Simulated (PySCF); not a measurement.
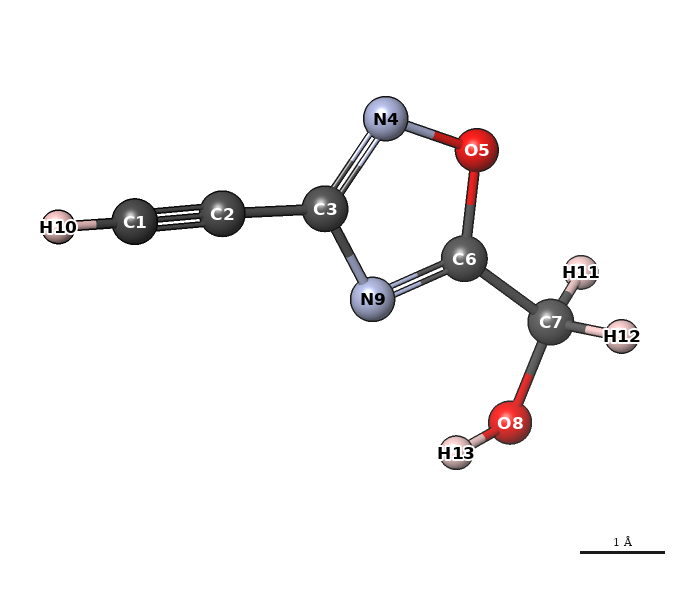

Computed geometry: GFN2-xTB optimisation. No frequency run is at hand to confirm it as a minimum.

Q: Describe the coordination of atom 3.

A: C3 has 3 neighbours (C2 at 1.41, N4 at 1.31, N9 at 1.37 Å); the arrangement is trigonal planar.

Q: What is the geometry at C6?

A: C6 has 3 neighbours (O5 at 1.34, C7 at 1.49, N9 at 1.30 Å); the arrangement is trigonal planar.

Q: Describe the coordination of atom 9.

A: N9 has 2 neighbours (C3 at 1.37, C6 at 1.30 Å); the arrangement is bent.

Q: How are the neighbours of atom 2 arranged?

A: C2 has 2 neighbours (C1 at 1.20, C3 at 1.41 Å); the arrangement is linear.

Q: What is the dihedral angle N4–C3–N9–C6?

A: 0° in size, that is syn (eclipsed).

Time and hardware: the TDDFT CAM-B3LYP/def2-SVPD run behind this (13 atoms in its input) took 44 s (wall time) on one thread (processor not recorded).
